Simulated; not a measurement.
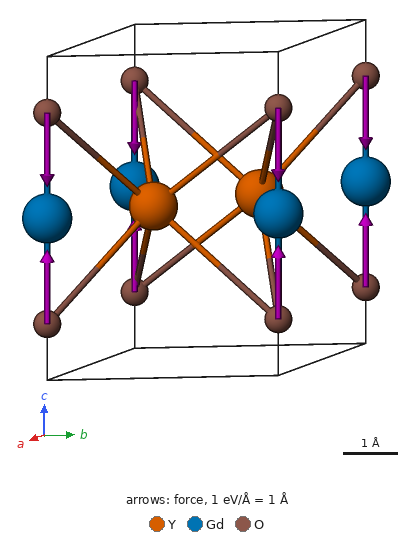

Starting geometry of a crystal of GdY2O2 (a generated structure, set up in P6/mmm) (coarse preliminary run) with the computed forces as purple arrows. The picture is a ball-and-stick view of the cell of the calculation, seen slightly off an axis.

The calculation used DFT PBE, scalar-relativistic, plane waves, PAW. Set-up: plane-wave cutoff 420 eV; k-point mesh 6 × 6 × 4; occupations gaussian; smearing width 0.1 eV; collinear spin; cell and atoms relaxed; force threshold 0.04 eV/Å; at most 70 steps.

**Is this structure relaxed? If not, where do the atoms go?**

It isn't relaxed: the largest force vector, on O atoms, is 1.43 eV/Å. The atoms end up moving mostly along the starting forces (cosine between the two patterns 1.00). After 18 accepted moves (23 points after the start) the energy has fallen by 1714 meV per atom. The largest force component goes from 1.4 to 0.0037 eV/Å. The pressure goes from 33.48 to 0.05 GPa. The line search rejected the trial step at point 11 of the run, counted from 0. At 4 points the geometry stayed and the basis and grid were re-selected for the new cell (energy shift of 193 meV per atom at most each time). The largest moves relative to the cell, 0.70 Å, are those of O atoms. Y and Gd stay in place. The drawn cell changes as follows: a = b 4.398 → 6.019 Å (+36.9 %), c 6.168 → 8.051 Å (+30.5 %); the volume changes by +144.5 %. Near-neighbour distances that change, for instance: Gd–Y 2.539 → 3.475 Å, Y–Y 2.539 → 3.475 Å, O–Y 3.240 → 3.975 Å, Gd–O 2.013 → 1.931 Å. The space group stays P6/mmm (No. 191). Cost: 11 min on 1 thread of Intel(R) Xeon(R) Processor @ 2.70GHz (shared host), peak memory 0.74 GiB.
